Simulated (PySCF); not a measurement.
# C₆H₅NO: runs on many settings, part 2 of 2

PySCF 2.14.0. Atoms count from 0. Earlier steps stand in the parts before.

### Step 4. Excited states and response: wB97X/def2-SVPD

Job settings and geometry (Å):

```
{"job": {"kind": "uv", "xc": "wB97X", "basis": "def2-SVPD", "nstates": 12, "ntriplets": 5, "tda": true}, "charge": 0, "multiplicity": 1}
N     -2.967635     1.874679     0.845008
C     -2.476965     0.851929     0.711653
C     -1.839912    -0.429286     0.517397
C     -0.712013    -0.279617    -0.476417
C      0.535337    -0.441668    -0.174131
C      1.790407    -0.583414     0.157107
C      2.606375     0.536081     0.636956
O      3.764479     0.445219     0.947659
H     -2.586153    -1.132822     0.134758
H     -1.465052    -0.789121     1.478686
H     -1.002840    -0.006760    -1.482326
H      2.289355    -1.540650     0.082030
H      2.060228     1.495915     0.696565
```

Level: TDA wB97X/def2-SVPD, vertical, gas phase, core orbitals frozen in the response.

Log:

```text
coarse grid: 11768 points
cycle   1  E = -360.9069213310  dE =  1.602e+00  |g| = 9.299e-01  |ddm| = 7.806e+00
cycle   2  E = -360.7094947849  dE =  1.974e-01  |g| = 1.443e+00  |ddm| = 3.062e+00
cycle   3  E = -361.1171723876  dE = -4.077e-01  |g| = 5.778e-02  |ddm| = 1.955e+00
cycle   4  E = -361.1184416428  dE = -1.269e-03  |g| = 3.731e-02  |ddm| = 2.538e-01
cycle   5  E = -361.1187721863  dE = -3.305e-04  |g| = 1.775e-02  |ddm| = 1.018e-01
cycle   6  E = -361.1188678120  dE = -9.563e-05  |g| = 6.503e-03  |ddm| = 4.330e-02
cycle   7  E = -361.1188832026  dE = -1.539e-05  |g| = 2.162e-03  |ddm| = 2.196e-02
cycle   8  E = -361.1188857394  dE = -2.537e-06  |g| = 7.527e-04  |ddm| = 1.134e-02
final grid: 116312 points
cycle   9  E = -361.1810461129  dE = -6.035e-05  |g| = 6.207e-03  |ddm| = 1.287e-01
cycle  10  E = -361.1810431163  dE =  2.997e-06  |g| = 7.559e-03  |ddm| = 2.229e-02
cycle  11  E = -361.1810542335  dE = -1.112e-05  |g| = 8.451e-04  |ddm| = 8.747e-03
cycle  12  E = -361.1810544153  dE = -1.818e-07  |g| = 3.925e-04  |ddm| = 2.110e-03
cycle  13  E = -361.1810544613  dE = -4.594e-08  |g| = 1.291e-04  |ddm| = 1.117e-03
cycle  14  E = -361.1810544675  dE = -6.207e-09  |g| = 6.643e-05  |ddm| = 3.180e-04
cycle  15  E = -361.1810544690  dE = -1.513e-09  |g| = 2.363e-05  |ddm| = 2.352e-04
cycle  16  E = -361.1810544692  dE = -1.955e-10  |g| = 5.441e-06  |ddm| = 8.809e-05
converged SCF energy = -361.1810544692

Static polarisability (au): isotropic 82.317, principal 53.530 68.810 124.611

Singlet excitations
state   eV       nm        f      main configurations
  1   4.0085    309.3   0.00027   H->L 0.86
  2   5.5642    222.8   0.00021   H-2->L 0.83
  3   6.5225    190.1   0.00474   H-1->L+1 0.89
  4   6.7149    184.6   0.55090   H-1->L 0.81, H->L+1 0.10
  5   7.4938    165.4   0.64731   H->L+1 0.75
  6   7.7706    159.6   0.03389   H->L+3 0.23, H->L+6 0.19, H->L+8 0.17
  7   7.8550    157.8   0.00160   H-3->L+1 0.23, H-3->L+7 0.14, H-3->L+3 0.12
  8   8.0344    154.3   0.07438   H->L+2 0.40, H-2->L+2 0.20, H->L+3 0.09
  9   8.2118    151.0   0.00177   H-3->L+4 0.15, H-4->L+1 0.10, H-4->L+4 0.10
 10   8.2400    150.5   0.02950   H-4->L+4 0.26, H-4->L 0.10
 11   8.4010    147.6   0.11094   H-2->L+1 0.46, H-1->L+2 0.20
 12   8.4754    146.3   0.10712   H-2->L+2 0.30, H->L+5 0.21, H->L+6 0.19

Triplet excitations (Tamm-Dancoff, eV): 3.4773 4.0444 4.9089 5.1984 6.1953
```

Run time: 42 s. Hardware: 1 thread of Arm Neoverse V2, shared host; peak memory 0.9 GiB.

Frontier orbitals and where they lie:

```tsv
orbital	eV	atoms
HOMO−3	-12.48	N0 46 %, C1 35 %, C2 9 %
HOMO−2	-11.48	C4 30 %, C3 30 %, O7 13 %
HOMO−1	-11.08	C5 32 %, C4 28 %, O7 14 %
HOMO	-10.32	O7 53 %, C6 15 %, C5 9 %
LUMO	0.01	C4 24 %, O7 21 %, C6 20 %
LUMO+1	1.36	C3 28 %, C4 27 %, C5 10 %
LUMO+2	1.92	C2 16 %, C1 15 %, C4 14 %
```

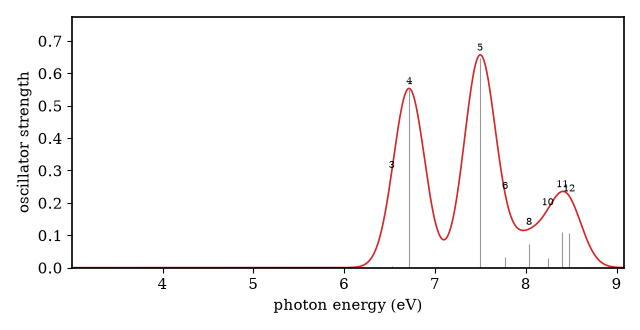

Absorption spectrum from the 12 singlet states computed; above the last one it falls off for lack of states. Lines are broadened to a width of 0.40 eV (Gaussian).

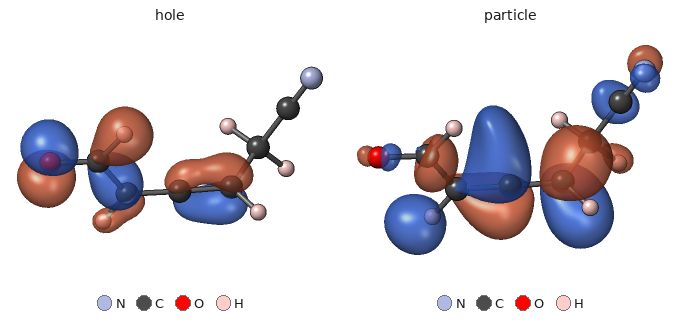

Leading natural transition orbitals of singlet state 5: the electron leaves the hole (left) for the particle orbital (right).

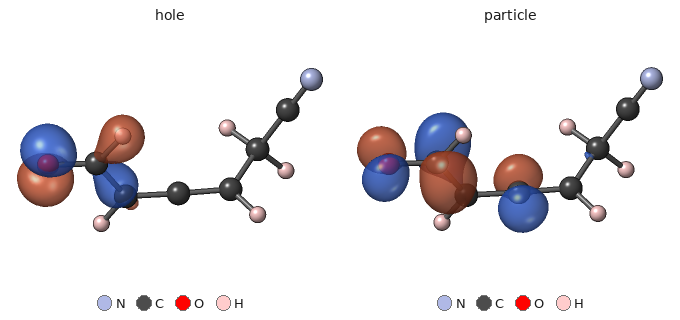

Leading natural transition orbitals of singlet state 1: the electron leaves the hole (left) for the particle orbital (right).

Ground-state properties from the same run:

```tsv
property	computed
dipole moment (D)	4.30
polarisability (Å³)	12.20
HOMO–LUMO gap (eV)	10.32
−ε(HOMO) (eV)	10.32
```

Orbitals, density, ELF and potential are computed afterwards from the orbital file.

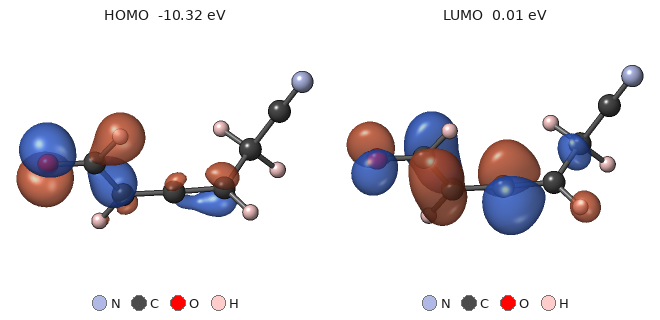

Frontier orbitals at wB97X/def2-SVPD; each surface holds 70 % of the orbital's density, blue and red mark the sign.

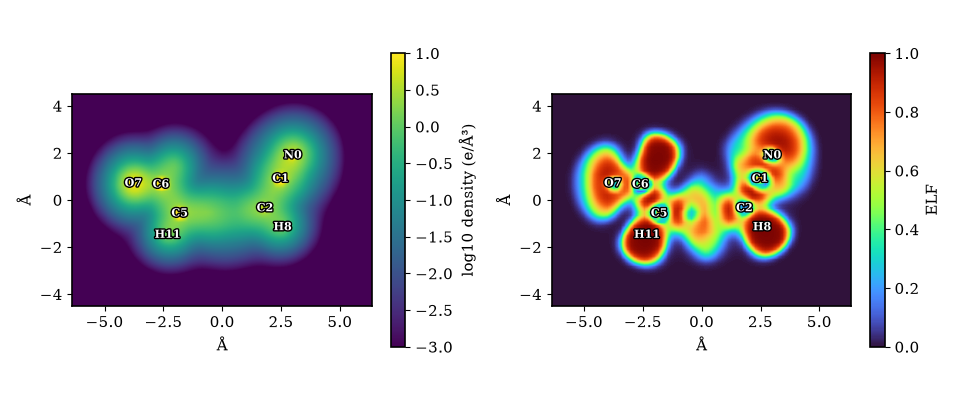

Density (left) and ELF (right) in a plane through or near 8 of the atoms.

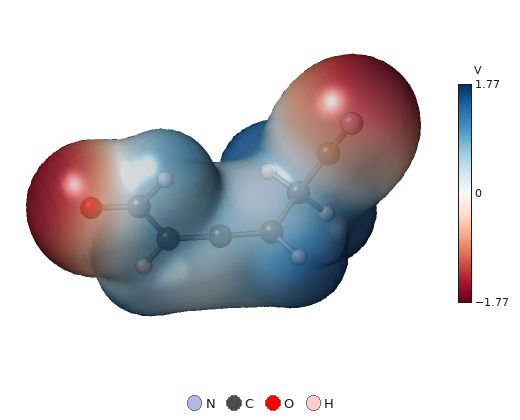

Electrostatic potential on the surface of density 0.002 e/bohr³; red is low, blue high. It runs from -1.58 V near N0 to 1.77 V near H8.

### Step 5. NMR shieldings: LDA/ANO-RCC-VDZP in tetrahydrofuran

Same as in step 4 but for these lines:

```diff
@@ -1,2 +1,2 @@
-{"job": {"kind": "uv", "xc": "wB97X", "basis": "def2-SVPD", "nstates": 12, "ntriplets": 5, "tda": true}, "charge": 0, "multiplicity": 1}
+{"job": {"kind": "nmr", "xc": "LDA", "basis": "ANO-RCC-VDZP", "solvent": "tetrahydrofuran", "pop": false, "scf": {"level_shift": 0.3}}, "charge": 0, "multiplicity": 1}
 N     -2.967635     1.874679     0.845008
```

Level: GIAO LDA/ANO-RCC-VDZP NMR shielding, non-relativistic, IEF-PCM tetrahydrofuran.

Log:

```text
final grid: 116312 points
cycle   1  E = -358.3240819689  dE =  1.177e+00  |g| = 9.334e-01  |ddm| = 5.397e+00
cycle   2  E = -358.1313651970  dE =  1.927e-01  |g| = 1.468e+00  |ddm| = 1.835e+00
cycle   3  E = -358.4626488606  dE = -3.313e-01  |g| = 5.651e-01  |ddm| = 5.558e-01
cycle   4  E = -358.5230311281  dE = -6.038e-02  |g| = 1.870e-01  |ddm| = 3.294e-01
cycle   5  E = -358.5306834964  dE = -7.652e-03  |g| = 5.454e-02  |ddm| = 1.470e-01
cycle   6  E = -358.5315072670  dE = -8.238e-04  |g| = 1.716e-02  |ddm| = 5.273e-02
cycle   7  E = -358.5316248053  dE = -1.175e-04  |g| = 4.484e-03  |ddm| = 2.292e-02
cycle   8  E = -358.5316362587  dE = -1.145e-05  |g| = 2.345e-03  |ddm| = 8.651e-03
cycle   9  E = -358.5316390835  dE = -2.825e-06  |g| = 1.415e-03  |ddm| = 4.131e-03
cycle  10  E = -358.5316399074  dE = -8.239e-07  |g| = 7.969e-04  |ddm| = 2.118e-03
cycle  11  E = -358.5316401521  dE = -2.447e-07  |g| = 4.520e-04  |ddm| = 1.104e-03
cycle  12  E = -358.5316402284  dE = -7.626e-08  |g| = 2.934e-04  |ddm| = 5.898e-04
cycle  13  E = -358.5316402579  dE = -2.954e-08  |g| = 1.757e-04  |ddm| = 3.454e-04
cycle  14  E = -358.5316402676  dE = -9.661e-09  |g| = 1.045e-04  |ddm| = 1.968e-04
cycle  15  E = -358.5316402714  dE = -3.833e-09  |g| = 5.500e-05  |ddm| = 1.188e-04
cycle  16  E = -358.5316402725  dE = -1.112e-09  |g| = 3.581e-05  |ddm| = 6.669e-05
cycle  17  E = -358.5316402730  dE = -4.512e-10  |g| = 2.204e-05  |ddm| = 4.079e-05
level shift removed, Fock matrix diagonalised once more
converged SCF energy = -358.5316402730

GIAO shielding tensors (ppm)
atom      isotropic    diamagn.    paramagn.     s11        s22        s33       span
  0 N        3.909     339.937    -336.028   -146.832   -137.646    296.206    443.038
  1 C       69.414     259.462    -190.048    -41.608    -38.397    288.247    329.855
  2 C      172.294     248.775     -76.481    160.689    172.558    183.636     22.948
  3 C       99.062     261.252    -162.190     17.837    114.989    164.358    146.521
  4 C      -39.066     251.025    -290.091    -69.797    -26.577    -20.823     48.974
  5 C       87.785     258.990    -171.204     31.240     91.488    140.628    109.387
  6 C      -11.678     253.933    -265.611    -80.375    -46.910     92.252    172.627
  7 O     -293.982     394.253    -688.234   -933.356   -321.639    373.049   1306.405
  8 H       27.571      26.140       1.431     22.568     26.418     33.727     11.159
  9 H       27.769      30.763      -2.994     23.644     27.052     32.611      8.967
 10 H       24.732      33.496      -8.764     22.650     25.514     26.032      3.382
 11 H       24.760      31.426      -6.666     23.505     23.981     26.795      3.290
 12 H       20.773      33.043     -12.270     19.290     19.916     23.114      3.824
```

Run time: 22 s. Hardware: 1 thread of Arm Neoverse V2, shared host; peak memory 0.8 GiB.

No reference compound was run at this level, so shieldings alone are listed. Atoms listed in one row are averaged.

```tsv
atoms	environment	σ (ppm)
C4	central carbon of an allene	-39.1
C6	aldehyde carbonyl carbon	-11.7
C1	nitrile carbon	69.4
C5	terminal carbon of a cumulated C=C=C unit	87.8
C3	terminal carbon of a cumulated C=C=C unit	99.1
C2	allylic sp3 CH2	172.3
H12	hydrogen on an aldehyde carbonyl carbon	20.77
H10	hydrogen on a terminal carbon of a cumulated C=C=C unit	24.73
H11	hydrogen on a terminal carbon of a cumulated C=C=C unit	24.76
H8, H9	hydrogen on an allylic sp3 CH2	27.67
N0	nitrile nitrogen	3.9
O7	aldehyde oxygen	-294.0
```

### Step 6. Excited states and response: OLYP/6-311G** in dichloromethane

Same as in step 5 but for these lines:

```diff
@@ -1,2 +1,2 @@
-{"job": {"kind": "nmr", "xc": "LDA", "basis": "ANO-RCC-VDZP", "solvent": "tetrahydrofuran", "pop": false, "scf": {"level_shift": 0.3}}, "charge": 0, "multiplicity": 1}
+{"job": {"kind": "uv", "xc": "OLYP", "basis": "6-311G**", "solvent": "dichloromethane", "nstates": 1, "ntriplets": 0, "tda": false}, "charge": 0, "multiplicity": 1}
 N     -2.967635     1.874679     0.845008
```

Level: TDDFT OLYP/6-311G**, vertical, IEF-PCM dichloromethane (non-equilibrium linear response), core orbitals frozen in the response.

Log:

```text
coarse grid: 11768 points
cycle   1  E = -361.3727508794  dE =  1.148e+00  |g| = 8.955e-01  |ddm| = 3.298e+00
cycle   2  E = -360.4371445104  dE =  9.356e-01  |g| = 2.216e+00  |ddm| = 4.452e+00
cycle   3  E = -361.5056047933  dE = -1.068e+00  |g| = 3.295e-01  |ddm| = 3.722e+00
cycle   4  E = -361.5318986594  dE = -2.629e-02  |g| = 1.192e-01  |ddm| = 4.120e-01
cycle   5  E = -361.5339869356  dE = -2.088e-03  |g| = 8.746e-02  |ddm| = 1.353e-01
cycle   6  E = -361.5358898147  dE = -1.903e-03  |g| = 1.377e-02  |ddm| = 6.492e-02
cycle   7  E = -361.5359304173  dE = -4.060e-05  |g| = 4.186e-03  |ddm| = 1.239e-02
cycle   8  E = -361.5359343992  dE = -3.982e-06  |g| = 1.379e-03  |ddm| = 5.491e-03
final grid: 116312 points
cycle   9  E = -361.5241363688  dE = -6.610e-05  |g| = 1.908e-02  |ddm| = 5.200e-02
cycle  10  E = -361.5236394618  dE =  4.969e-04  |g| = 5.281e-02  |ddm| = 7.070e-02
cycle  11  E = -361.5242049179  dE = -5.655e-04  |g| = 3.471e-03  |ddm| = 5.515e-02
cycle  12  E = -361.5242072620  dE = -2.344e-06  |g| = 1.355e-03  |ddm| = 3.126e-03
cycle  13  E = -361.5242075532  dE = -2.912e-07  |g| = 6.945e-04  |ddm| = 1.508e-03
cycle  14  E = -361.5242076519  dE = -9.862e-08  |g| = 2.251e-04  |ddm| = 5.374e-04
cycle  15  E = -361.5242076642  dE = -1.231e-08  |g| = 4.527e-05  |ddm| = 1.855e-04
cycle  16  E = -361.5242076647  dE = -4.808e-10  |g| = 1.218e-05  |ddm| = 4.435e-05
converged SCF energy = -361.5242076647

Static polarisability (au): isotropic 95.444, principal 51.644 78.753 155.934

Singlet excitations
state   eV       nm        f      main configurations
  1   3.4681    357.5   0.00018   H->L 1.00
```

Run time: 12 s. Hardware: 1 thread of Arm Neoverse V2, shared host; peak memory 0.63 GiB.

In short: HOMO -5.78 eV, LUMO -2.47 eV; lowest singlet 3.47 eV.

### Step 7. Run by run: spin-spin couplings

Couplings (Hz), each a mean over the pairs like the one named, with basis size and wall time:

```tsv
run	C6–H12	C3–H10	C5–H11	C2–H8	C3–C4	C4–C5	C1–C2	functions	time
LC-wPBE/Sadlej pVTZ	155.0	147.3	143.3	115.0	98.0	91.3	56.4	237	80 s
PBE0/aug-cc-pVDZ	177.8	191.3	179.6	142.4	158.2	137.4	126.4	229	55 s
```

### Step 8. Run by run: electronic excitations

Excitations and ground-state properties, with basis size and wall time:

```tsv
run	lowest singlet (eV)	brightest (eV)	f	gap (eV)	α (Å³)	μ (D)	functions	time
wB97X/def2-SVPD	4.01	7.49	0.647	10.32	12.20	4.30	203	42 s
OLYP/6-311G** in dichloromethane	3.47	3.47	0.000	3.31	14.14	5.00	174	12 s
```

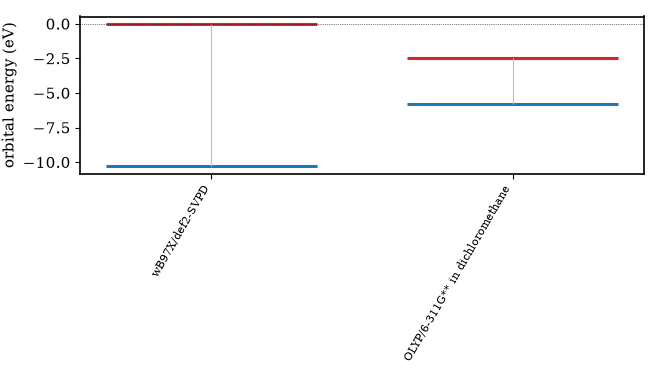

HOMO (blue) and LUMO (red) run by run.

### Step 9. Results

This closing draws on all 2 parts.

```
                                              quantity                                                                                     value
   largest coupling of the table (LC-wPBE/Sadlej pVTZ)                                                                  ¹J(C,H) C6–H12, 155.0 Hz
                      lowest singlet (wB97X/def2-SVPD)                                                               4.01 eV (309 nm), f = 0.000
              brightest single state of those computed                                                               state 5, 7.49 eV, f = 0.647
                                        lowest triplet                                                                                   3.48 eV
                 surface potential, least and greatest                                                                        -1.58 V and 1.77 V
shieldings of C, H (LDA/ANO-RCC-VDZP, tetrahydrofuran)  C4 -39.1, C6 -11.7, C1 69.4, C5 87.8, C3 99.1, C2 172.3, H12 20.8, H10 24.7 ppm and more
              range of J(C6,H12), mean over like pairs                                                                         155.0 to 177.8 Hz
                           range of the lowest singlet                                                                           3.47 to 4.01 eV
```

Single values in the summary come from the first run of each kind that ended normally (LC-wPBE/Sadlej pVTZ; wB97X/def2-SVPD; LDA/ANO-RCC-VDZP), which need not be the best level. Of the pairs tabulated at LC-wPBE/Sadlej pVTZ, C6–H12 couples most strongly (155.0 Hz; Fermi contact 155.3 Hz). Couplings across rotatable bonds belong to this one conformer; where others are populated, the observed values are averages. The first singlet state (HOMO→LUMO 0.86) lies at 4.01 eV and is dark; of the 12 states computed, the strongest absorption comes from state 5 at 7.49 eV. The lowest triplet lies 0.53 eV below the lowest singlet. At LDA/ANO-RCC-VDZP: Shielding is most anisotropic at O7 (span 1306 ppm, paramagnetic term -688 ppm). The coupling C6–H12, as a mean over pairs of its kind, runs from 155.0 Hz (LC-wPBE/Sadlej pVTZ) to 177.8 Hz (PBE0/aug-cc-pVDZ). The lowest singlet runs from 3.47 eV (OLYP/6-311G** in dichloromethane) to 4.01 eV (wB97X/def2-SVPD), while the orbital gap spans 3.31 to 10.32 eV. The lowest state need not be the same one in every run. The runs solved for a few states only, so the brightest column depends on that window. Couplings from bases without tight functions are rough.
